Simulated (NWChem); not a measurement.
**SiCl2: energy and gradient calculation (part 1 of 2)**

- system: SiCl2, SMILES Cl[Si]Cl
- method: MP2/6-31G*, RHF (NWChem 7.3.0)

The geometry comes from this level: GFN2-xTB.

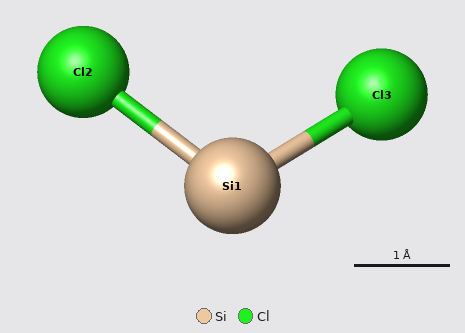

Figure 1. The structure (ball-and-stick view, seen at a tilt; atoms are numbered from 1 in the order of the input). Bond lengths as drawn: Cl–Si 2.05 Å.

### Results in brief

| quantity | value |
| --- | --- |
| outcome | converged |
| total energy | −1208.262107 hartree |
| SCF energy | −1207.939058 hartree |
| correlation energy | −0.323049 hartree |
| basis functions | 54 |
| largest force | 0.480 eV/Å |
| HOMO of the SCF reference | −10.25 eV |
| LUMO of the SCF reference | 0.18 eV |
| hardware | 1 thread of Intel Xeon (Granite Rapids), 16 GiB of memory available, shared host |
| wall time | 14 s |
| peak memory | 0.12 GiB |

### Input file
```
START test
memory total 2200 mb
GEOMETRY units angstroms noautosym nocenter noautoz
  Si       0.005140      -0.006950      -0.869340
  Cl       1.581630      -0.018940       0.444080
  Cl      -1.586770       0.025890       0.425270
END
BASIS spherical bse
  * library 6-31G*
END
SCF
  thresh 1e-08
  maxiter 80
END
MP2
  freeze core 15
  tight
END
TASK mp2 gradient
```

Launched with:
```bash
nwchem test.nw > test.out
```

### Output
```
Northwest Computational Chemistry Package (NWChem) 7.3.0
             --------------------------------------------------------

           Job information
           ---------------

    nwchem branch   = 7.3.0
    use scalapack   = T
    input           = test.nw
    prefix          = test.
    data base       = ./test.db
    status          = startup
    nproc           =        1

           Memory information
           ------------------

    heap     =     72089596 doubles =      550.0 Mbytes
    stack    =     72089601 doubles =      550.0 Mbytes
    global   =    144179200 doubles =     1100.0 Mbytes (distinct from heap & stack)
    total    =    288358397 doubles =     2200.0 Mbytes
    verify   = yes
    hardfail = no

           Directory information
           ---------------------

  0 permanent = .
  0 scratch   = .

                                NWChem Input Module
                                -------------------

 Scaling coordinates for geometry "geometry" by  1.889725989
 (inverse scale =  0.529177249)

                             Geometry "geometry" -> ""
                             -------------------------

 Output coordinates in angstroms (scale by  1.889725989 to convert to a.u.)

  No.       Tag          Charge          X              Y              Z
 ---- ---------------- ---------- -------------- -------------- --------------
    1 Si                  14.0000     0.00514000    -0.00695000    -0.86934000
    2 Cl                  17.0000     1.58163000    -0.01894000     0.44408000
    3 Cl                  17.0000    -1.58677000     0.02589000     0.42527000

      Atomic Mass
      -----------

      Si                27.976930
      Cl                34.968850

 Effective nuclear repulsion energy (a.u.)     171.0119910714

            Nuclear Dipole moment (a.u.)
            ----------------------------
        X                 Y               Z
 ---------------- ---------------- ----------------
    -0.0291395747     0.0394007869     4.9287644262

            XYZ format geometry
            -------------------
     3
 geometry
 Si                    0.00514000    -0.00695000    -0.86934000
 Cl                    1.58163000    -0.01894000     0.44408000
 Cl                   -1.58677000     0.02589000     0.42527000

 ==============================================================================
                                internuclear distances
 ------------------------------------------------------------------------------
       center one      |      center two      | atomic units |  angstroms
 ------------------------------------------------------------------------------
    2 Cl               |   1 Si               |     3.87764  |     2.05196
    3 Cl               |   1 Si               |     3.87798  |     2.05214
 ------------------------------------------------------------------------------
                         number of included internuclear distances:          2
 ==============================================================================

 ==============================================================================
                                 internuclear angles
 ------------------------------------------------------------------------------
        center 1       |       center 2       |       center 3       |  degrees
 ------------------------------------------------------------------------------
    2 Cl               |   1 Si               |   3 Cl               |   101.09
 ------------------------------------------------------------------------------
                            number of included internuclear angles:          1
 ==============================================================================

 Summary of "ao basis" -> "" (spherical)
 ------------------------------------------------------------------------------
       Tag                 Description            Shells   Functions and Types
 ---------------- ------------------------------  ------  ---------------------
 *                           6-31G*                   on all atoms

                      Basis "ao basis" -> "ao basis" (spherical)
                      -----
  [basis functions not shown]

 Summary of "ao basis" -> "ao basis" (spherical)
 ------------------------------------------------------------------------------
       Tag                 Description            Shells   Functions and Types
 ---------------- ------------------------------  ------  ---------------------
 Si                          6-31G*                  8       18   4s3p1d
 Cl                          6-31G*                  8       18   4s3p1d

                                 NWChem SCF Module
                                 -----------------

  ao basis        = "ao basis"
  functions       =    54
  atoms           =     3
  closed shells   =    24
  open shells     =     0
  charge          =   0.00
  wavefunction    = RHF
  input vectors   = atomic
  output vectors  = ./test.movecs
  use symmetry    = F
  symmetry adapt  = F

 Summary of "ao basis" -> "ao basis" (spherical)
 ------------------------------------------------------------------------------
       Tag                 Description            Shells   Functions and Types
 ---------------- ------------------------------  ------  ---------------------
 Si                          6-31G*                  8       18   4s3p1d
 Cl                          6-31G*                  8       18   4s3p1d

 Forming initial guess at       0.0s

      Superposition of Atomic Density Guess
      -------------------------------------

 Sum of atomic energies:       -1207.71847256

      Non-variational initial energy
      ------------------------------

 Total energy =   -1208.175146
 1-e energy   =   -2011.686824
 2-e energy   =     632.499687
 HOMO         =      -0.264008
 LUMO         =      -0.040226

 Starting SCF solution at       0.2s

 ----------------------------------------------
         Quadratically convergent ROHF

 Convergence threshold     :          1.000E-08
 Maximum no. of iterations :           80
 Final Fock-matrix accuracy:          1.000E-10
 ----------------------------------------------

              iter       energy          gnorm     gmax       time
             ----- ------------------- --------- --------- --------
                 1    -1207.9008506105  6.10D-01  2.19D-01      0.5
                 2    -1207.9359924970  1.33D-01  3.72D-02      1.0
                 3    -1207.9390269218  1.18D-02  4.16D-03      1.6
                 4    -1207.9390575250  4.20D-05  2.34D-05      2.8
                 5    -1207.9390575253  8.69D-10  3.96D-10      5.0

       Final RHF  results
       ------------------

         Total SCF energy =  -1207.939057525333
      One-electron energy =  -2012.106892353682
      Two-electron energy =    633.155843756952
 Nuclear repulsion energy =    171.011991071396

        Time for solution =      4.8s

             Final eigenvalues
             -----------------

              1
    1 -104.8255
    2 -104.8255
    3  -68.8706
    4  -10.5683
    5  -10.5683
    6   -8.0360
    7   -8.0360
    8   -8.0339
    9   -8.0339
   10   -8.0334
   11   -8.0334
   12   -6.2234
   13   -4.3244
   14   -4.3240
   15   -4.3226
   16   -1.1376
   17   -1.1020
   18   -0.6830
   19   -0.5596
   20   -0.5264
   21   -0.5131
   22   -0.4777
   23   -0.4623
   24   -0.3768
   25    0.0066
   26    0.1145
   27    0.1386
   28    0.2638
   29    0.3599
   30    0.3634
   31    0.3693
   32    0.5479
   33    0.5689
   34    0.5955

                       ROHF Final Molecular Orbital Analysis
                       -------------------------------------

 Vector   15  Occ=2.000000D+00  E=-4.322590D+00
              MO Center=  5.2D-03, -7.0D-03, -8.7D-01, r^2= 1.0D-01
   Bfn.  Coefficient  Atom+Function         Bfn.  Coefficient  Atom+Function
  ----- ------------  ---------------      ----- ------------  ---------------
     5      0.994110  1 Si pz

 Vector   16  Occ=2.000000D+00  E=-1.137578D+00
              MO Center=  5.3D-04,  2.2D-03,  2.8D-01, r^2= 2.7D+00
   Bfn.  Coefficient  Atom+Function         Bfn.  Coefficient  Atom+Function
  ----- ------------  ---------------      ----- ------------  ---------------
    24      0.479338  2 Cl s                 42      0.478544  3 Cl s
    20     -0.246703  2 Cl s                 38     -0.246299  3 Cl s
    28      0.226944  2 Cl s                 46      0.226580  3 Cl s
     6      0.184124  1 Si s

 Vector   17  Occ=2.000000D+00  E=-1.101951D+00
              MO Center= -4.2D-03,  2.7D-03,  3.3D-01, r^2= 3.1D+00
   Bfn.  Coefficient  Atom+Function         Bfn.  Coefficient  Atom+Function
  ----- ------------  ---------------      ----- ------------  ---------------
    24      0.510997  2 Cl s                 42     -0.511748  3 Cl s
    20     -0.261572  2 Cl s                 38      0.261960  3 Cl s
    28      0.247274  2 Cl s                 46     -0.247647  3 Cl s

 Vector   18  Occ=2.000000D+00  E=-6.829566D-01
              MO Center=  2.6D-04,  3.7D-04,  4.8D-02, r^2= 3.4D+00
   Bfn.  Coefficient  Atom+Function         Bfn.  Coefficient  Atom+Function
  ----- ------------  ---------------      ----- ------------  ---------------
     6      0.509497  1 Si s                 43      0.273259  3 Cl px
    25     -0.271069  2 Cl px                 2     -0.215992  1 Si s
    24     -0.201946  2 Cl s                 42     -0.201882  3 Cl s
    27     -0.200811  2 Cl pz                45     -0.197440  3 Cl pz

 Vector   19  Occ=2.000000D+00  E=-5.596320D-01
              MO Center= -2.2D-03,  2.6D-03,  3.3D-01, r^2= 3.5D+00
   Bfn.  Coefficient  Atom+Function         Bfn.  Coefficient  Atom+Function
  ----- ------------  ---------------      ----- ------------  ---------------
    27      0.379526  2 Cl pz                45     -0.376235  3 Cl pz
     7     -0.311962  1 Si px                43      0.267803  3 Cl px
    25      0.263146  2 Cl px                31      0.171042  2 Cl pz
    49     -0.169669  3 Cl pz

 Vector   20  Occ=2.000000D+00  E=-5.264407D-01
              MO Center= -5.6D-04,  1.7D-03,  2.2D-01, r^2= 3.6D+00
   Bfn.  Coefficient  Atom+Function         Bfn.  Coefficient  Atom+Function
  ----- ------------  ---------------      ----- ------------  ---------------
    45     -0.331571  3 Cl pz                27     -0.327734  2 Cl pz
    25      0.322802  2 Cl px                43     -0.318559  3 Cl px
    49     -0.184786  3 Cl pz                31     -0.182732  2 Cl pz
    29      0.173820  2 Cl px                47     -0.171480  3 Cl px
     9     -0.167239  1 Si pz
```
